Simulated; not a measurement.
# The gap of NaScSe2 (I-III-VI2 or I-V-VI2 ordering, started on the rocksalt lattice) (I4_1/amd): a ladder of methods and an error budget, part 2 of 2

The study climbs from cheap functionals to G0W0 on NaScSe2 (I-III-VI2 or I-V-VI2 ordering, started on the rocksalt lattice) (I4_1/amd) and then asks what each convergence step is worth.

Density functionals, hybrids, G0W0, plane waves, PAW. Known limits of the many-body steps: not at the basis limit; no spin-orbit coupling.

So far. Step 3 (PBE bands): The gap is direct, at Γ. Step 4 (PBE+SOC): The gap stands −0.13 eV against PBE.

The structure was built from a prototype and need not be the compound's stable phase.

## 5. HSE06

The screened hybrid is the usual rung above semilocal functionals: a quarter of exact exchange, cut off beyond a few ångström.

This step: DFT, HSE06, plane waves, PAW.

input.yaml

```yaml
crystal:
  lattice:
    - [-2.8089257967, 2.8089257967, 5.8067233058]
    - [2.8089257967, -2.8089257967, 5.8067233058]
    - [2.8089257967, 2.8089257967, -5.8067233058]
  atoms:
    - { symbol: Na, position: [0.75, 0.25, 0.5] }
    - { symbol: Se, position: [0.4804907752, -0.0195092248, 0.5] }
    - { symbol: Na, position: [0.0, 0.0, 0.0] }
    - { symbol: Se, position: [0.7304907752, 0.7304907752, 0.0] }
    - { symbol: Sc, position: [0.25, 0.75, 0.5] }
    - { symbol: Se, position: [0.0195092248, 0.5195092248, 0.5] }
    - { symbol: Sc, position: [0.5, 0.5, 0.0] }
    - { symbol: Se, position: [0.2695092248, 0.2695092248, 0.0] }
kpoints:
  mp_grid: { grid: [4, 4, 4] }
  band_path:
    path:
      - [0.0, 0.0, 0.0]
      - [0.0, 0.0, 0.5]
      - [0.25, 0.25, 0.25]
      - [0.0, 0.5, 0.0]
      - [0.5, 0.5, -0.5]
      - [0.3125, 0.6875, -0.3125]
      - [-0.3125, 0.3125, 0.3125]
      - [-0.125, 0.125, 0.5]
    npoints: 1
hamiltonian:
  xc: hse06
scf:
  occupations: { method: fixed }
  n_extra_bands: 6
output:
  eigenvalues: true
```

Launch:

```console
$ dft run input.yaml --threads 4 --pin off --max-ram 17510MiB --backend cpu --events-out ev --progress --plain --runs-dir out
```

Numbers of over 12 decimals in the logs are rounded to 6 here.

The log of the run:

```text
[...]
davidson cushion auto → on  (no smearing: the cushion is to keep the highest requested band from converging to the state above it; pin scf.eigensolver.cushion to override)
Crystal: 8 atoms, lattice volume = 183.262 Å³
Basis set: ecut = 420 eV, 3579 PW (Γ)
Bands: 58, of which v1, the nominal top of the filled ones, is band 52 counted from 1 (51 counted from 0)
Symmetry: 16 space group operations
[...]
k-points: 13 of 64
[...]
Fermi energy:    6.533029 eV
[...]
--- Band table (eV; the first three rows and the last of 13) ---
  k-point 0: bands = [... 48 lower, 5.4618, 6.5255, 6.5330, 6.5330, 8.6047, 9.5597, 9.5597, 9.6115, ... 2 higher]
  k-point 1: bands = [... 48 lower, 4.8572, 5.6293, 5.9286, 5.9843, 9.5123, 9.7177, 9.7601, 9.9598, ... 2 higher]
  k-point 2: bands = [... 48 lower, 4.9049, 4.9049, 6.2490, 6.2490, 10.0061, 10.0061, 10.3568, 10.3568, ... 2 higher]
  k-point 12: bands = [... 48 lower, 5.2634, 5.2634, 5.8322, 5.8322, 9.0796, 9.0796, 9.2608, 9.2608, ... 2 higher]
[key lines of the parts left out:]
Free energy (F): -29140.525457 eV
```

Elapsed: 3.4 min, on 4 threads of Arm Neoverse V1, shared host; peak memory 4.4 GiB; 12 min of CPU time.

This step gave:

```
gap                  : 2.072 eV
valence top at       : Γ
conduction bottom at : Γ
least direct gap     : 2.072 eV
```

The gap stands +0.93 eV against PBE.

## 6. G0W0, 4×4×4 mesh, 138 empty bands, screening to 48 eV

G0W0 replaces the xc potential by the self-energy, built once from these orbitals. Only a window of levels is corrected, while the sums run over the empty bands that the input names.

This step: G0W0 on PBE, plane waves, PAW.

input.yaml: that of step 5 with these lines changed.

```diff
@@ -16,19 +16,11 @@
   mp_grid: { grid: [4, 4, 4] }
-  band_path:
-    path:
-      - [0.0, 0.0, 0.0]
-      - [0.0, 0.0, 0.5]
-      - [0.25, 0.25, 0.25]
-      - [0.0, 0.5, 0.0]
-      - [0.5, 0.5, -0.5]
-      - [0.3125, 0.6875, -0.3125]
-      - [-0.3125, 0.3125, 0.3125]
-      - [-0.125, 0.125, 0.5]
-    npoints: 1
 hamiltonian:
-  xc: hse06
+  xc: pbe
 scf:
   occupations: { method: fixed }
-  n_extra_bands: 6
-output:
-  eigenvalues: true
+gw:
+  n_empty_bands: 138
+  ecut_chi: 48
+  qp_bands: [v2, c2]
+  qp_kpoints: band_edges
+  screening: { model: contour_deformation }
```

The log of the run:

```text
[...]
Crystal: 8 atoms, lattice volume = 183.262 Å³
Basis set: ecut = 420 eV, 3579 PW (Γ)
Bands: 63, of which v1, the nominal top of the filled ones, is band 52 counted from 1 (51 counted from 0)
Symmetry: 16 space group operations
[...]
k-points: 13 of 64
[...]
2    54      9.3529   -10.0543    -6.7161   -18.1295  0.6693    10.8069    10.7119  root
[...]
12    51      6.4065   -16.9256     2.2496   -14.4486  0.7400     6.1779     6.1792  root
    12    52      6.4065   -16.9256     2.2496   -14.4486  0.7400     6.1779     6.1792  root
    12    53      8.5842    -9.0327    -5.7359   -15.9554  0.7015     9.8205     9.7710  root
    12    54      8.5842    -9.0327    -5.7359   -15.9554  0.7015     9.8205     9.7710  root
[key lines of the parts left out:]
SCF converged after 6 iterations
Free energy (F): -29132.812997 eV
Fermi energy:    7.054951 eV
```

Wall time 1.9 min (4 threads); peak memory 0.89 GiB; 6.9 min of CPU time.

Numbers from this step:

| Property | Result |
| --- | --- |
| bands summed | 190 |
| RPA ε∞ on this mesh (eigenvalues) | 7.399, 8.346, 8.346 |
| plane waves in the screening matrix | 131 |
| G0W0 gap on the mesh | 2.358 eV |
| k of the valence top | 0, 0, 0 |
| k of the conduction bottom | 0, 0, 0 |
| starting gap on the mesh | 1.142 eV |
| least direct G0W0 gap on the computed points | 2.358 eV |

The gap on the mesh goes from 1.14 eV to 2.36 eV, a correction of +1.22 eV. Between the two edge states, bare exchange in place of the xc potential would open the gap by 8.50 eV, and correlation takes back 7.29 eV.

## 7. G0W0, 4×4×4 mesh, 547 empty bands, screening to 120 eV

Bands and screening cutoff are moved together, since each hides the error of the other.

input.yaml: that of step 6 with these lines changed.

```diff
@@ -21,4 +21,4 @@
 gw:
-  n_empty_bands: 138
-  ecut_chi: 48
+  n_empty_bands: 547
+  ecut_chi: 120.0
   qp_bands: [v2, c2]
```

The log of the run:

```text
[...]
Crystal: 8 atoms, lattice volume = 183.262 Å³
Basis set: ecut = 420 eV, 3579 PW (Γ)
Bands: 63, of which v1, the nominal top of the filled ones, is band 52 counted from 1 (51 counted from 0)
Symmetry: 16 space group operations
[...]
k-points: 13 of 64
[...]
SCF iter   1: F=—  HF=-29132.813334 eV  |F-HF|=—  |Δ(HF+E_count)|=         —  Δρ=1.15e-3  dr2=1.94e-3  ethr=1.77e-3  ⟨swp⟩=4.2  Hψ=2596  notcnv=0  defer=60
[...]
SCF iter   6: F=-29132.812997 eV  HF=-29132.812997 eV  |F-HF|=6.19e-8  |Δ(HF+E_count)|=   4.56e-7  Δρ=5.02e-6  dr2=4.57e-8  ethr=9.62e-11  ⟨swp⟩=7.5  Hψ=3242  notcnv=0
SCF 1 converged in 6 iterations: F = -29132.812997 eV  dr2 = 4.57e-8
[...]
G₀W₀ screening: q 1/13
[... further progress lines ...]
[...]
SCF converged after 6 iterations
Free energy (F): -29132.812997 eV
[...]
Internal energy: -29132.812997 eV  (E = F + TS)
E sigma→0 (E₀):  -29132.812997 eV
Fermi energy:    7.054951 eV
[...]
--- Band table (eV; the first three rows and the last of 13) ---
  k-point 0: bands = [... 48 lower, 6.0834, 7.0377, 7.0377, 7.0550, 8.1972, 9.0056, 9.0175, 9.0175, ... 7 higher]
  k-point 1: bands = [... 48 lower, 5.5328, 6.2154, 6.4627, 6.5514, 8.9584, 9.1853, 9.1965, 9.3060, ... 7 higher]
  k-point 2: bands = [... 48 lower, 5.5667, 5.5667, 6.7942, 6.7942, 9.3529, 9.3529, 9.6957, 9.6957, ... 7 higher]
  k-point 12: bands = [... 48 lower, 5.8510, 5.8510, 6.4065, 6.4065, 8.5842, 8.5842, 8.8742, 8.8742, ... 7 higher]
[...]
bands read: the sum over 599 bands ends inside a degenerate multiplet in 4 slots, whose members it reads at an even weight; the widest, k=2: bands 599 to 600 (counted from 1) at 1/2 each
[...]
0    51      7.0377   -17.3246     1.4910   -15.1975  0.7475     6.3934     6.4018  root
     0    52      7.0550   -17.5131     1.5705   -15.2913  0.7481     6.3947     6.4037  root
     0    53      8.1972    -8.6163    -5.5537   -14.8994  0.7138     8.9413     8.9266  root
     0    54      9.0056    -9.6414    -6.7874   -17.3425  0.6741     9.9541     9.9194  root
     2    51      6.7942   -17.1086     1.9133   -14.5154  0.7332     6.1020     6.1144  root
     2    52      6.7942   -17.1086     1.9133   -14.5154  0.7332     6.1020     6.1144  root
     2    53      9.3529   -10.0543    -7.1309   -18.1295  0.6633    10.3387    10.2972  root
     2    54      9.3529   -10.0543    -7.1309   -18.1295  0.6633    10.3387    10.2972  root
     3    51      6.6385   -16.8777     1.4917   -14.7674  0.7420     6.0113     6.0199  root
     3    52      6.7885   -17.2204     1.6482   -14.9191  0.7428     6.1256     6.1354  root
     3    53      8.8150    -9.5864    -6.0700   -16.4406  0.6912     9.6207     9.5993  root
     3    54      8.9493    -9.6852    -6.2165   -16.7256  0.6879     9.7977     9.7732  root
     5    51      6.1026   -16.6865     1.7788   -14.2217  0.7384     5.4038     5.4166  root
     5    52      6.5454   -17.0733     1.8609   -14.5136  0.7382     5.8339     5.8468  root
     5    53      8.8699    -9.6307    -6.1462   -16.5932  0.6909     9.7096     9.6863  root
     5    54      9.1957    -9.8785    -6.8129   -17.5772  0.6708    10.1154    10.0813  root
     7    51      6.7281   -17.0568     1.8382   -14.5755  0.7305     6.0741     6.0851  root
     7    52      6.7281   -17.0568     1.8382   -14.5755  0.7305     6.0741     6.0851  root
     7    53      9.4439   -10.1888    -6.6756   -17.7379  0.6713    10.3513    10.3174  root
     7    54      9.4439   -10.1888    -6.6756   -17.7379  0.6713    10.3513    10.3174  root
     8    51      6.6954   -16.9050     1.4529   -14.8408  0.7426     6.0759     6.0841  root
     8    52      6.6954   -16.9050     1.4529   -14.8408  0.7426     6.0759     6.0841  root
     8    53      8.3071    -8.7225    -5.7028   -15.1799  0.7093     9.0781     9.0617  root
     8    54      8.8785    -9.4394    -6.5713   -16.8964  0.6814     9.7944     9.7642  root
[...]
11    51      6.4417   -16.9548     1.9205   -14.3653  0.7298     5.7598     5.7727  root
    11    52      6.4417   -16.9548     1.9205   -14.3653  0.7298     5.7598     5.7727  root
    11    53      8.8534    -9.6849    -6.0276   -16.5237  0.6949     9.6866     9.6646  root
    11    54      8.8534    -9.6849    -6.0276   -16.5237  0.6949     9.6866     9.6646  root
    12    51      6.4065   -16.9256     1.8091   -14.4486  0.7337     5.7265     5.7387  root
    12    52      6.4065   -16.9256     1.8091   -14.4486  0.7337     5.7265     5.7387  root
    12    53      8.5842    -9.0327    -6.1042   -15.9554  0.6968     9.4247     9.4026  root
    12    54      8.5842    -9.0327    -6.1042   -15.9554  0.6968     9.4247     9.4026  root
```

Run time: 17 min. Hardware: 4 threads; peak memory 2.9 GiB.

Numbers from this step:

| Item | Value |
| --- | --- |
| bands summed | 599 |
| RPA ε∞ on this mesh (eigenvalues) | 7.269, 8.191, 8.191 |
| plane waves in the screening matrix | 543 |
| q-points in the mesh | 64 |
| G0W0 gap on the mesh | 2.523 eV |
| k of the valence top | 0, 0, 0 |
| k of the conduction bottom | 0, 0, 0 |
| starting gap on the mesh | 1.142 eV |
| Z at the valence top | 0.7481 |
| Z at the conduction bottom | 0.7138 |
| least direct G0W0 gap on the computed points | 2.523 eV |

Against the run with 4×4×4 mesh, 138 empty bands, screening to 48 eV, the gap moves by +0.17 eV.

Limits: finite bands, cutoff and mesh; no spin-orbit coupling. v1 is the top filled band, c1 the lowest empty one. Levels before and after the correction, in eV, zero at the valence-band top of each column:

```tsv
	conduction bottom	valence top
Kohn-Sham	1.14	0.00
G0W0	2.52	0.00
```

```tsv
	level	occupation	energy (eV)
Kohn-Sham	Γ v2	2	-0.017
Kohn-Sham	Γ v1	2	0.000
Kohn-Sham	Γ c1	0	1.142
Kohn-Sham	Γ c2	0	1.951
G0W0	Γ v2	2	-0.002
G0W0	Γ v1	2	0.000
G0W0	Γ c1	0	2.523
G0W0	Γ c2	0	3.516
```

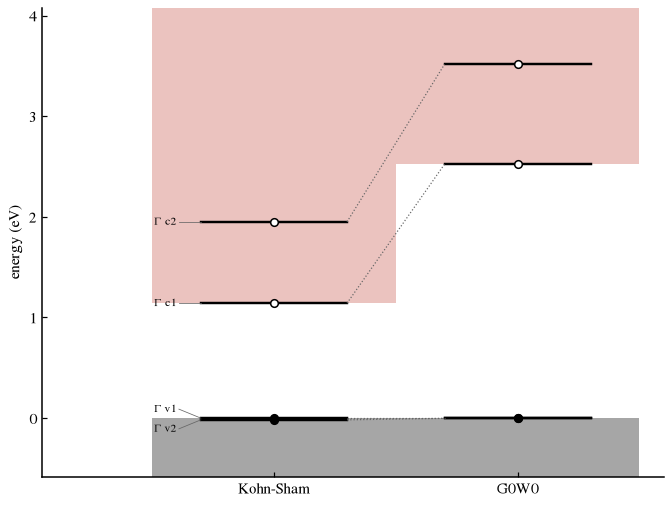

Levels before and after the correction. Shaded: valence and conduction bands. Filled marks are occupied levels, open marks empty ones.

How the two edges are built up, in eV (the quasiparticle level is the starting level plus Σx plus Σc less Vxc):

```tsv
run	edge	start	Σx	Σc	Vxc	Z	QP
190 bands	valence top	7.05	-17.51	2.08	-15.29	0.75	6.91
190 bands	conduction bottom	8.20	-8.62	-5.21	-14.90	0.72	9.27
599 bands	valence top	7.05	-17.51	1.57	-15.29	0.75	6.40
599 bands	conduction bottom	8.20	-8.62	-5.55	-14.90	0.71	8.93
```

## 8. The ladder

Times are wall times on 4 threads of Arm Neoverse V1, shared host. The host was busy with other work, so they are no guide to cost. G0W0 rows are gaps on the mesh, lowered by the amount that the mesh misses the start's edges, a rough step that assumes the same correction there.

```tsv
level	gap (eV)	least direct gap (eV)	time
PBE	1.15	1.15	16 s
PBE+SOC	1.02	1.02	83 s
HSE06	2.07	2.07	3.4 min
G0W0@PBE (138 empty bands)	2.36	-	1.9 min
G0W0@PBE (547 empty bands)	2.52	-	17 min
```

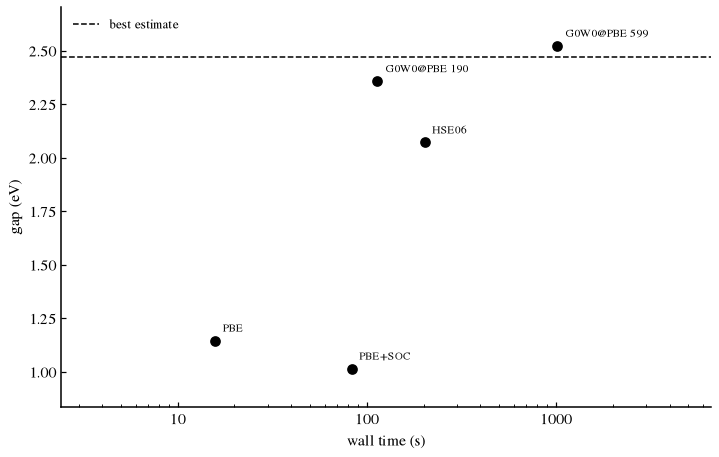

Result against wall time.

## 9. Adding up the best estimate

```tsv
term	eV	running total (eV)
G0W0 on the mesh, top rung	2.523	2.523
to the limit, by a line in one over the bands through the two top rungs	+0.077	2.600
spin-orbit change, from PBE	−0.131	2.469
```

## 10. What came out

| Property | Result |
| --- | --- |
| PBE gap | 1.15 eV, direct |
| HSE06 | 2.07 eV |
| G0W0, top rung on the mesh | 2.52 eV |
| best estimate, G0W0@PBE with spin-orbit change | 2.47 eV |
| GW settings of the top rung | 4×4×4 mesh, 547 empty bands, screening to 120 eV |
| known limits | one-shot GW, static lattice; one k mesh, untested |

What this shows: The best estimate for G0W0@PBE is 2.47 eV, direct on the mesh, against 1.02 eV at the start (both with spin-orbit coupling). The limit rests on the two highest rungs, unchecked by another pair. Among the functionals HSE06 comes nearest: −0.53 eV from the estimate without its spin-orbit term (2.60 eV). All runs took 25 min, 77 % of it in G0W0.

[Paths, hosts, dates, memory and timing lines, banners, echoed tables and standing remarks are left out of the program output.]

[Logs are printed without paths, hosts, clocks, repeated set-up lines and the standing remarks that a program may print on its own settings, such as how far it seeks lower states.]

[Runs of the session that timed out or met a known fault of the program may be left out.]

[Cells called generated may have been cut or substituted from an entry of the Crystallography Open Database or the Materials Project.]

[Hosts, paths, dates, database ids (printed as entryN), source tags and the programs' standing remarks are cut or masked in the printed files.]
